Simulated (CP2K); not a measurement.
# CHClF2 (SMILES FC(F)Cl): HF/STO-3G

Aim: the vertical singlet–triplet gap of CHClF2 at HF/STO-3G, from 2 runs. 

Program for the calculation: CP2K 2026.2.

8 further runs of the same task are left out: 6 that didn't finish, 2 set aside as unsound or not needed.

## Step 1: The system as given

CHClF2 has 5 atoms, charge 0, and is taken as a singlet. SMILES: `FC(F)Cl`. The coordinates come from a PBE0-D4/def2-TZVP relaxation.

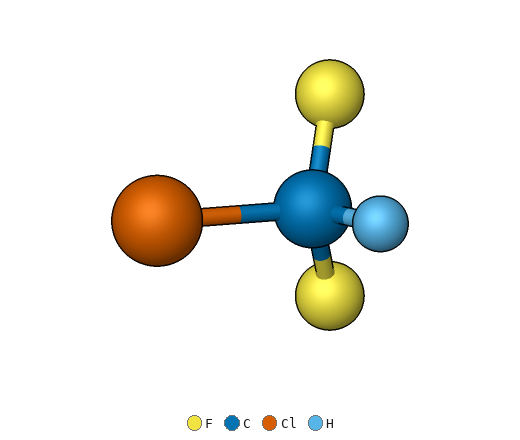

Viewed from a chosen angle; fluorine yellow, carbon blue, chlorine orange, hydrogen blue.

## Step 2: A single-point energy at HF/STO-3G

File run.inp:

```
&global
   project run
   run_type ENERGY
   print_level MEDIUM
&end global

&force_eval
   method QS
   &dft
      basis_set_file_name ./sto_3g.basis
      potential_file_name POTENTIAL
      ! Quickstep
      &qs
         method GAPW
         eps_default 1.0E-10
      &end qs
      &mgrid
         cutoff 280
         rel_cutoff 50
         ngrids 4
      &end mgrid
      ! isolated system
      &poisson
         periodic NONE
         poisson_solver MULTIPOLE
      &end poisson
      ! self-consistent field
      &scf
         scf_guess ATOMIC
         eps_scf 1.0E-07
         max_scf 80
         added_mos 3
         &diagonalization
            algorithm STANDARD
         &end diagonalization
         &mixing
            method DIRECT_P_MIXING
            alpha 0.4
         &end mixing
      &end scf
      &xc
         &xc_functional NONE
         &end xc_functional
         &hf
            fraction 1
            &screening
               eps_schwarz 1.0E-10
            &end screening
            &memory
               max_memory 1050
            &end memory
         &end hf
      &end xc
      ! extra output
      &print
         &moments
            periodic F
            reference COM
            max_moment 1
         &end moments
         &mo ON
            energies T
            occupation_numbers T
            ndigits 6
            &each
               qs_scf 0
            &end each
            add_last NUMERIC
         &end mo
         &lowdin ON
         &end lowdin
         &hirshfeld OFF
         &end hirshfeld
      &end print
   &end dft
   ! atoms, cell and kinds
   &subsys
      ! box in angstrom
      &cell
         abc 9.4 8.8 9
         periodic NONE
      &end cell
      &coord
         UNIT bohr
         F      0.0735103    -1.0735534     2.3098122
         C      0.2067360     0.0445975     0.0534792
         F      1.5953068    -1.4095467    -1.4681282
         Cl    -2.8553762     0.3947638    -1.2109365
         H      1.0744983     1.9044660     0.2377275
      &end coord
      &topology
         &center_coordinates
         &end center_coordinates
      &end topology
      &kind F
         basis_set STO-3G
         potential ALL
         lebedev_grid 194
         radial_grid 100
      &end kind
      &kind C
         basis_set STO-3G
         potential ALL
         lebedev_grid 194
         radial_grid 100
      &end kind
      &kind Cl
         basis_set STO-3G
         potential ALL
         lebedev_grid 194
         radial_grid 100
      &end kind
      &kind H
         basis_set STO-3G
         potential ALL
         lebedev_grid 194
         radial_grid 100
      &end kind
   &end subsys
&end force_eval
```

Command:

```
$ OMP_NUM_THREADS=1 cp2k.psmp -i run.inp > run.out 2>&1
```

Log:

```text
CP2K| version string:                                       CP2K version 2026.2
[...]
 GLOBAL| Method name                                                        CP2K
[...]
 GLOBAL| Run type                                                         ENERGY
[...]
 DFT| Spin restricted Kohn-Sham (RKS) calculation                            RKS
 DFT| Multiplicity                                                             1
[...]
 DFT| Charge                                                                   0
[...]
 QS| Method:                                                                GAPW
[...]
 QS| Density cutoff [a.u.]:                                                140.0
[...]
 QS| Relative density cutoff [a.u.]:                                        25.0
[...]
                             - Atoms:                                          5
[...]
                             - Spherical basis functions:                     25
[...]
 Number of electrons:                                                         42
[...]
     1 P_Mix/Diag. 0.40E+00    0.8     1.31703721      -688.4666524477 -6.88E+02
[...]
    17 DIIS/Diag.  0.25E-07    0.2     0.00000002      -688.6293466879 -1.14E-13
  *** SCF run converged in    17 steps ***
[...]
  Overlap energy of the core charge distribution:               0.00000092530741
  Self energy of the core charge distribution:               -438.49242634422620
  Core Hamiltonian energy:                                   -273.78067958471752
  Hartree energy:                                             108.37602571139045
  Exchange-correlation energy:                                  0.00000000000000
  Hartree-Fock Exchange energy:                               -53.58054842949297
[...]
                     Mulliken Population Analysis
 #  Atom  Element  Kind  Atomic population                           Net charge
       1     F        1          9.123936                             -0.123936
       2     C        2          5.702714                              0.297286
       3     F        1          9.124103                             -0.124103
       4     Cl       3         17.152824                             -0.152824
       5     H        4          0.896423                              0.103577
 # Total charge                             42.000000                 -0.000000
[...]
  Dipole moment [Debye]
    X=  0.1488551E+01 Y=  0.7981529E+00 Z=  0.5292667E+00  Total=      1.7700159
 ENERGY| Total FORCE_EVAL ( QS ) energy [hartree]           -688.629346687945713
[...]
```

Run time: 4.8 s. Hardware: 1 thread of Arm Neoverse V1, shared host; peak memory 0.42 GiB.

## Step 3: The triplet at the same level

File molecule.xyz:

```xyz
5

F      0.038900    -0.568100     1.222300
C      0.109400     0.023600     0.028300
F      0.844200    -0.745900    -0.776900
Cl    -1.511000     0.208900    -0.640800
H      0.568600     1.007800     0.125800
```

File qs.inp:

```
&GLOBAL
  PROJECT_NAME qs
  RUN_TYPE ENERGY
  PRINT_LEVEL MEDIUM
&END GLOBAL

&FORCE_EVAL
  METHOD QS
  &DFT
    BASIS_SET_FILE_NAME ./sto_3g.basis
    POTENTIAL_FILE_NAME POTENTIAL
    CHARGE 0
    MULTIPLICITY 3
    LSD T
    # Quickstep
    &QS
      METHOD GAPW
      EPS_DEFAULT 1.0E-10
    &END QS
    # real-space grids
    &MGRID
      CUTOFF 280
      REL_CUTOFF 50
      NGRIDS 4
    &END MGRID
    # isolated system
    &POISSON
      PERIODIC NONE
      POISSON_SOLVER MULTIPOLE
    &END POISSON
    &SCF
      SCF_GUESS ATOMIC
      EPS_SCF 1.0E-06
      MAX_SCF 40
      &OT ON
        MINIMIZER CG
        PRECONDITIONER FULL_ALL
      &END OT
      &OUTER_SCF
        EPS_SCF 1.0E-06
        MAX_SCF 8
      &END OUTER_SCF
    &END SCF
    # exchange and correlation
    &XC
      &XC_FUNCTIONAL NONE
      &END XC_FUNCTIONAL
      # exact exchange
      &HF
        FRACTION 1
        &SCREENING
          EPS_SCHWARZ 1.0E-10
          SCREEN_ON_INITIAL_P F
        &END SCREENING
        &INTERACTION_POTENTIAL
          POTENTIAL_TYPE COULOMB
        &END INTERACTION_POTENTIAL
        &MEMORY
          MAX_MEMORY 1050
        &END MEMORY
      &END HF
    &END XC
    &PRINT
      &MOMENTS
        PERIODIC F
        REFERENCE COM
        MAX_MOMENT 1
      &END MOMENTS
      &MO_CUBES
        NLUMO 3
        NHOMO -1
        WRITE_CUBE F
      &END MO_CUBES
      &LOWDIN ON
      &END LOWDIN
      &HIRSHFELD OFF
      &END HIRSHFELD
      &MO_MOLDEN ON
        NDIGITS 8
        NLUMO 3
      &END MO_MOLDEN
    &END PRINT
  &END DFT
  &SUBSYS
    &CELL
      ABC [angstrom] 9.4 8.8 9
      PERIODIC NONE
    &END CELL
    &TOPOLOGY
      COORD_FILE_NAME molecule.xyz
      COORD_FILE_FORMAT XYZ
      &CENTER_COORDINATES
      &END CENTER_COORDINATES
    &END TOPOLOGY
    &KIND F
      BASIS_SET STO-3G
      POTENTIAL ALL
      LEBEDEV_GRID 194
      RADIAL_GRID 100
    &END KIND
    &KIND C
      BASIS_SET STO-3G
      POTENTIAL ALL
      LEBEDEV_GRID 194
      RADIAL_GRID 100
    &END KIND
    &KIND Cl
      BASIS_SET STO-3G
      POTENTIAL ALL
      LEBEDEV_GRID 194
      RADIAL_GRID 100
    &END KIND
    &KIND H
      BASIS_SET STO-3G
      POTENTIAL ALL
      LEBEDEV_GRID 194
      RADIAL_GRID 100
    &END KIND
  &END SUBSYS
&END FORCE_EVAL
```

Command:

```
$ OMP_NUM_THREADS=1 cp2k.psmp -i qs.inp -o qs.out
```

Log:

```text
CP2K| version string:                                       CP2K version 2026.2
[...]
 GLOBAL| Method name                                                        CP2K
[...]
 GLOBAL| Run type                                                         ENERGY
[...]
 DFT| Spin unrestricted (spin-polarized) Kohn-Sham calculation               UKS
 DFT| Multiplicity                                                             3
[...]
 DFT| Charge                                                                   0
[...]
 QS| Method:                                                                GAPW
[...]
 QS| Density cutoff [a.u.]:                                                140.0
[...]
 QS| Relative density cutoff [a.u.]:                                        25.0
[...]
                             - Atoms:                                          5
[...]
                             - Spherical basis functions:                     25
[...]
 Number of electrons:                                                         22
[...]
     1 OT CG       0.15E+00    0.9     0.26000913      -672.1820990344 -6.72E+02
[...]
    19 OT CG       0.77E+00    0.3     0.00000062      -688.3060220588 -1.78E-09
  *** SCF run converged in    19 steps ***
[...]
  Overlap energy of the core charge distribution:               0.00000092530810
  Self energy of the core charge distribution:               -438.49242634422620
  Core Hamiltonian energy:                                   -272.79196186977481
  Hartree energy:                                             107.77828913747747
  Exchange-correlation energy:                                  0.00000000000000
  Hartree-Fock Exchange energy:                               -53.75370797744029
[...]
                     Mulliken Population Analysis
 #  Atom  Element  Kind  Atomic population (alpha,beta) Net charge  Spin moment
       1     F        1         4.589374     4.595264    -0.184638    -0.005889
       2     C        2         3.349392     2.509459     0.141149     0.839934
       3     F        1         4.589340     4.595489    -0.184829    -0.006149
       4     Cl       3         8.991720     7.805486     0.202794     1.186235
       5     H        4         0.480173     0.494303     0.025524    -0.014130
 # Total charge and spin       22.000000    20.000000    -0.000000     2.000000
[...]
  Dipole moment [Debye]
    X= -0.1470408E+01 Y=  0.1179961E+01 Z= -0.6963359E+00  Total=      2.0097988
[...]
 HOMO - LUMO gap [eV] :   10.700885
 ENERGY| Total FORCE_EVAL ( QS ) energy [hartree]           -688.306022058795520
[...]
```

Run time: 31 s. Hardware: 1 thread of Arm Neoverse V1, shared host; peak memory 0.44 GiB.

## Step 4: Summary of results

Level: HF/STO-3G.

| quantity | value |
| --- | --- |
| singlet: total energy | -688.62935 Eh |
| singlet: dipole moment | 1.77 D |
| singlet: HOMO energy | -11.18 eV |
| singlet: LUMO energy | 9.46 eV |
| singlet: HOMO–LUMO gap | 20.64 eV |
| triplet: total energy | -688.30602 Eh |
| triplet: dipole moment | 2.01 D |
| triplet: HOMO energy (highest over α and β) | -2.58 eV |
| triplet: LUMO energy (lowest over α and β) | 0.16 eV |
| triplet: ⟨S²⟩ | 2.004 |
| vertical energy of the triplet above the singlet | 8.798 eV |

At this shape the triplet lies 8.80 eV (203 kcal/mol) above the singlet. In a minimal basis such a difference can be off by several eV, whatever the method.
